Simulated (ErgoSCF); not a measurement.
**singlet [CF3]+: a chain of runs**

We compute the energy (singlet [CF3]+, UPBE/STO-3G), then a single-point energy (doublet CF3, UPBE/cc-pVDZ), then the energy (singlet [CF3]+, UPBE/cc-pVDZ), then the energy (doublet CF3, UPBE/cc-pVTZ), then the energy (singlet [CF3]+, UPBE/cc-pVTZ) of CF3. 

The calculation is run with ErgoSCF 3.8.

## (1) The molecule

[CF3]+ has 4 atoms, charge +1, and is taken as a singlet. As SMILES of the parent species, `F[C](F)F`. The shape is that of a PBE0-D4/def2-TZVP optimisation. That shape belongs to the parent species and isn't relaxed for this state.

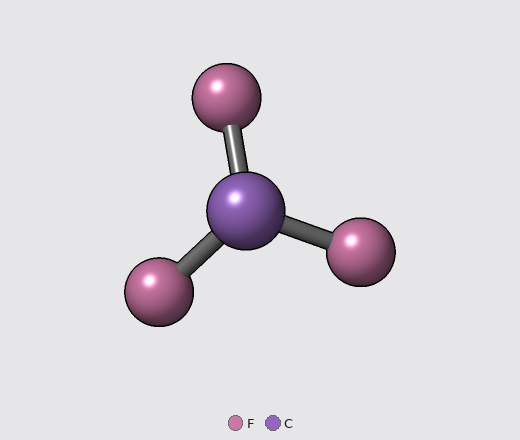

Viewed from a chosen angle; fluorine pink, carbon purple.

## (2) A single-point energy at UPBE/STO-3G (run 1)

The input, input.xyz:

```xyz
4

F     -1.227500     0.024900     0.265400
C     -0.039500    -0.059500    -0.286700
F      0.658900    -1.044900     0.227300
F      0.608100     1.079500    -0.205900
```

The input, ergo.in:

```
set_nthreads(1)
molecule "input.xyz"
basis = "STO-3G"
scf.force_unrestricted = 1
charge = 1
tmpdir = "."
scf.output_mulliken_pop = 1
scf.max_number_of_iterations = 70
scf.convergence_threshold = 1e-06
scf.use_diagonalization = 1
run "PBE"
```

The basis set STO-3G is read from a file made from the Basis Set Exchange's data (not shown).

Started as:

```
ergo ergo.in
```

Standard output:

```text
[...]
INDF Weighted mixed functional:
[...]
INSC Energy   1 =       -305.68744295250
[...]
INDE E_LUMO =         -0.44118697699
[...]
INSC Energy  26 =       -332.18409965191  ( diff     -0.000000000005627 )
[...]
RESC CONVERGED after  26 iterations.
RESC FINAL ENERGY:       -332.18409965191
RESC FINAL <S2> =          0.00000000000
[...]
INSC SCF: dipole_moment_x [atomic units] =      -0.02845256
INSC SCF: dipole_moment_y [atomic units] =      -0.04297793
INSC SCF: dipole_moment_z [atomic units] =      -0.20647699
[...]
```

Wall time 2 s (1 thread of Arm Neoverse V2, shared host).

## (3) Doublet neutral CF3: a single-point energy at UPBE/cc-pVDZ (run 2)

input.xyz is that of step 2.

The input, ergo.in:

```
set_nthreads(1)
molecule "input.xyz"
basis = "cc-pVDZ"
scf.use_diagonalization = 1
scf.convergence_threshold = 1e-06
tmpdir = "."
scf.output_mulliken_pop = 1
spin_polarization = 1
scf.max_number_of_iterations = 70
run "PBE"
```

The basis set cc-pVDZ is read from a file made from the Basis Set Exchange's data (not shown).

Started as:

```
ergo ergo.in
```

Standard output:

```text
[...]
INDF Weighted mixed functional:
[...]
INSC Energy   1 =       -162.94354671048
[...]
INDE E_LUMO =         -0.11110103330
[...]
INSC Energy  16 =       -337.25522914672  ( diff     -0.000000000021259 )
[...]
RESC CONVERGED after  16 iterations.
RESC FINAL ENERGY:       -337.25522914672
RESC FINAL <S2> =          0.75111468821
[...]
INSC SCF: dipole_moment_x [atomic units] =      -0.00118115
INSC SCF: dipole_moment_y [atomic units] =      -0.00216487
INSC SCF: dipole_moment_z [atomic units] =      -0.00911250
[...]
```

Run time: 10 s. Hardware: 1 thread of Arm Neoverse V2, shared host.

## (4) A single-point energy at UPBE/cc-pVDZ (run 3)

input.xyz is that of step 3.

The input, ergo.in:

```
set_nthreads(1)
molecule "input.xyz"
basis = "cc-pVDZ"
scf.force_unrestricted = 1
charge = 1
tmpdir = "."
scf.output_mulliken_pop = 1
scf.max_number_of_iterations = 70
scf.convergence_threshold = 1e-06
scf.use_diagonalization = 1
run "PBE"
```

The basis set cc-pVDZ is read from a file made from the Basis Set Exchange's data (not shown).

Started as:

```
ergo ergo.in
```

Standard output:

```text
[...]
INDF Weighted mixed functional:
[...]
INSC Energy   1 =       -160.65658691751
[...]
INDE E_LUMO =         -0.54726968128
[...]
INSC Energy  27 =       -336.87868311785  ( diff     -0.000000000005230 )
[...]
RESC CONVERGED after  27 iterations.
RESC FINAL ENERGY:       -336.87868311785
RESC FINAL <S2> =         -0.00000000000
[...]
INSC SCF: dipole_moment_x [atomic units] =      -0.05987837
INSC SCF: dipole_moment_y [atomic units] =      -0.09043870
INSC SCF: dipole_moment_z [atomic units] =      -0.43493760
[...]
```

Wall time 17 s (1 thread of Arm Neoverse V2, shared host).

Run 4 isn't shown in full; the table further down has it.

## (5) The energy at UPBE/cc-pVTZ (run 5)

input.xyz is that of step 4.

Edit ergo.in of step 4 so:

```diff
@@ -2,3 +2,3 @@
 molecule "input.xyz"
-basis = "cc-pVDZ"
+basis = "cc-pVTZ"
 scf.force_unrestricted = 1
```

The basis set cc-pVTZ is read from a file made from the Basis Set Exchange's data (not shown).

Started as:

```
ergo ergo.in
```

Standard output:

```text
[...]
INDF Weighted mixed functional:
[...]
INSC Energy   1 =        -85.33842733312
[...]
INDE E_LUMO =         -0.55031705455
[...]
INSC Energy  14 =       -336.98898442662  ( diff     -0.000000001826209 )
[...]
RESC CONVERGED after  14 iterations.
RESC FINAL ENERGY:       -336.98898442662
RESC FINAL <S2> =          0.00000000000
[...]
INSC SCF: dipole_moment_x [atomic units] =      -0.05949407
INSC SCF: dipole_moment_y [atomic units] =      -0.08984266
INSC SCF: dipole_moment_z [atomic units] =      -0.43210283
[...]
```

Run time: 88 s. Hardware: 1 thread of Arm Neoverse V2, shared host; peak memory 0.6 GiB.

## (6) All runs side by side

| run | level | partner | energy (Eh) | wall time |
| --- | --- | --- | --- | --- |
| 1 | UPBE/STO-3G | cation | -332.184100 | 2 s |
| 2 | UPBE/cc-pVDZ | base | -337.255229 | 10 s |
| 3 | UPBE/cc-pVDZ | cation | -336.878683 | 17 s |
| 4 | UPBE/cc-pVTZ | base | -337.374585 | 88 s |
| 5 | UPBE/cc-pVTZ | cation | -336.988984 | 88 s |

## (7) Results

| quantity | value |
| --- | --- |
| run 5, UPBE/cc-pVTZ: total energy | -336.98898 Eh |
| vertical ionisation energy (to the singlet cation), UPBE/cc-pVDZ | 10.246 eV |
| vertical ionisation energy (to the singlet cation), UPBE/cc-pVTZ | 10.493 eV |

In words: At UPBE/cc-pVDZ: removing an electron at fixed nuclei costs 10.25 eV (989 kJ/mol). Only the singlet of the ionised species was computed; a triplet could lie lower. At UPBE/cc-pVTZ: the vertical ionisation energy comes to 10.49 eV (1012 kJ/mol). In run 1 the basis is minimal, so the values are rough. All runs together took 3.4 min, the longest 88 s.
